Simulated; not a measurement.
## Electronic structure of CCl₂InNO (SMILES O=C=[N][In]([Cl])[Cl]) in real space

Input file:

```
crystal:
  periodic: [false, false, false]
  atoms:
    - {symbol: O, position_ang: [1.198679, -2.132084, 1.617486]}
    - {symbol: C, position_ang: [0.879845, -1.455961, 0.725346]}
    - {symbol: N, position_ang: [0.594469, -0.808195, -0.252695]}
    - {symbol: In, position_ang: [-0.488683, 0.847862, -0.568805]}
    - {symbol: Cl, position_ang: [-0.670962, 1.634803, -2.707170]}
    - {symbol: Cl, position_ang: [-1.513348, 1.913577, 1.185848]}
basis:
  gaussian: {orbitals: def2-TZVPP}
hamiltonian: {xc: pbe0, dispersion: d4}
output: {orbitals: {seedname: orbitals}}
```

Command:

```sh
dft run in.yaml --threads 4 --pin off --events-out ev --progress --plain --max-ram 10444MiB
```

Geometry: PBE0-D4/def2-TZVP; core potentials replace the inner electrons of In.

The calculation used an electronic-structure code, RKS PBE0-D4/def2-TZVPP.

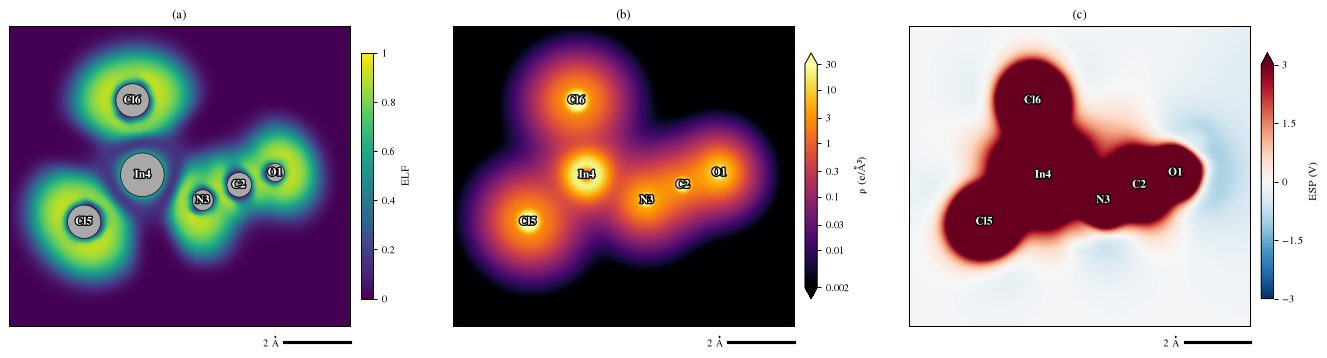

Figure 1. (a) ELF; (b) electron density; (c) electrostatic potential on the molecular plane. Grey discs cover the atomic cores in the ELF map.

Describe what can be read from this map.

Answer. The plane passes through O, C, N, In and Cl nuclei. C–O (1.16 Å): the density is about 3.7 e/Å³ at the midpoint; the ELF peaks at about 0.85 between the atoms (a short, multiple covalent bond). C–N (1.21 Å): ρ at the midpoint is about 3.1 e/Å³; the ELF peaks at about 0.85 between the atoms: a multiple bond. In–N (2.00 Å): the density is about 0.78 e/Å³ at the midpoint; the ELF peaks at about 0.85 in the valence shell of N, 0.6 Å from its nucleus, and drops to about 0.15 between the two atoms. In–Cl (2.29 Å): the density is about 0.64 e/Å³ at the midpoint; the ELF peaks at about 0.80 in the valence shell of Cl, 0.8 Å from its nucleus, and drops to about 0.15 between the two atoms. The ELF also peaks beside Cl5, N3, O1 and Cl6, away from the bonds: lone-pair regions. In this plane, outside the dense part of the molecule, the potential is most negative (−1.0 V) near O1.

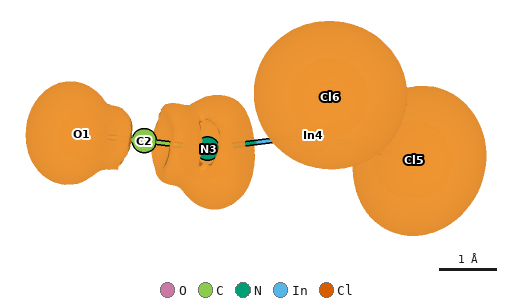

Figure 2. Isosurface of the electron localisation function at 0.75 (orange), seen from one side. Only the valence region is drawn (cores and ρ < 0.01 e/Å³ removed).

Where are the electrons localised?

Answer. At this value the surface marks out one region on N in which the atom's valence shell and bonds are merged, one region on O in which the atom's valence shell and bonds are merged and two regions wrapped around Cl (the valence shell of each).

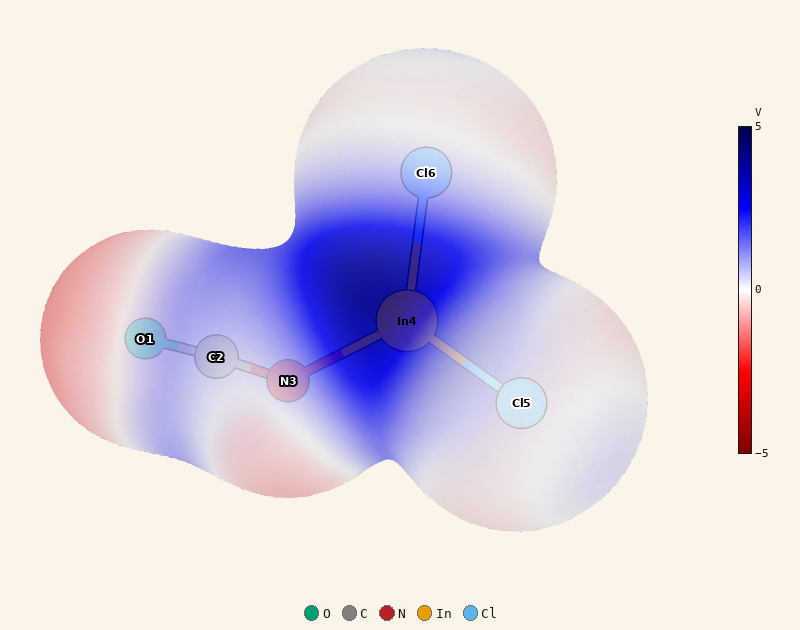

Figure 3. The electrostatic potential painted on the density surface at 0.002 e/bohr³, seen at a tilt; the colour scale runs from red (negative) to blue (positive).

Where is the surface potential most negative and most positive?

Answer. The most negative region (about −0.9 V) lies over O1, the most positive (about +4.1 V) over In4.

A run of the PBE0-D4/def2-TZVPP single point behind this (6 atoms in its input) took 2.6 s on 4 threads of Arm Neoverse V2. The host was shared, and the program was a development build.
